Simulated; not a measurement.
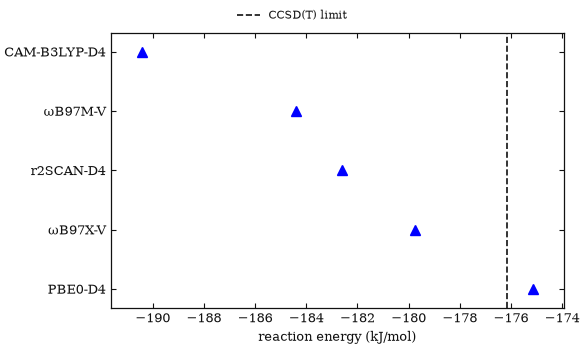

Electronic reaction energy of AlBN₂H₆ ([BH2][Al]([NH2])[NH2]) + AlH₃O₂ ([OH][AlH][OH]) → AlBH₄O₂ (B[O][AlH][OH]) + AlN₂H₅ ([NH2][AlH][NH2]) (SMILES in brackets) at several levels (functionals in def2-TZVPP unless a basis is named), isolated molecules at PBE0-D4 triple-zeta geometries, minima by their frequencies, no zero-point or thermal terms. The line is frozen-core CCSD(T) at the basis limit (MP2 extrapolated from triple and quadruple zeta, plus CCSD(T) less MP2 in a smaller set).

Which level comes closest to the line (CCSD(T) limit), and which misses most?

Answer. Closest PBE0-D4 (−175.2 kJ/mol), against −176.1 kJ/mol; farthest CAM-B3LYP-D4 (−190.4 kJ/mol).

Give the values.

Answer.
```csv
level,kJ/mol,less CCSD(T) limit
CAM-B3LYP-D4,−190.4,−14.3
ωB97M-V,−184.4,−8.3
r2SCAN-D4,−182.6,−6.5
ωB97X-V,−179.8,−3.6
PBE0-D4,−175.2,1.0
CCSD(T) limit,−176.1,0.0
```

Caveats: one conformer of each flexible molecule.
